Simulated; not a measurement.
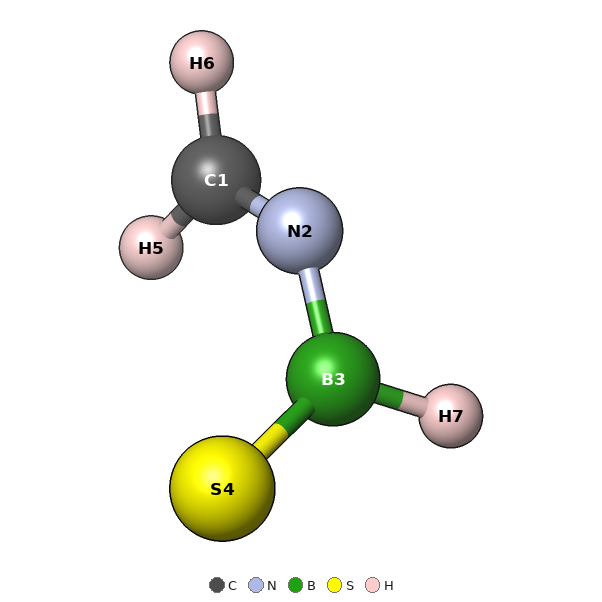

Numbered structure. Charge −1, singlet. Computed geometry: PBE0-D4/def2-TZVPD optimisation. No frequency run is at hand to confirm it as a minimum.

Q: Describe the coordination of atom 2.

A: N2 has 2 neighbours (C1 at 1.25, B3 at 1.45 Å); the arrangement is bent.

Q: How are the neighbours of atom 1 arranged?

A: C1 has 3 neighbours (N2 at 1.25, H5 at 1.10, H6 at 1.10 Å); the arrangement is trigonal planar.

Q: How are the neighbours of atom 3 arranged?

A: B3 has 3 neighbours (N2 at 1.45, S4 at 1.75, H7 at 1.22 Å); the arrangement is trigonal planar.

Q: What is the dihedral angle C1–N2–B3–S4?

A: 79° in size, that is gauche.

Run time: a run of the PBE0-D4/def2-TZVPD calculation behind this (7 atoms in its input) took 51 s of wall time on 2 threads of Arm Neoverse V2. The host was shared, and the program was a development build.
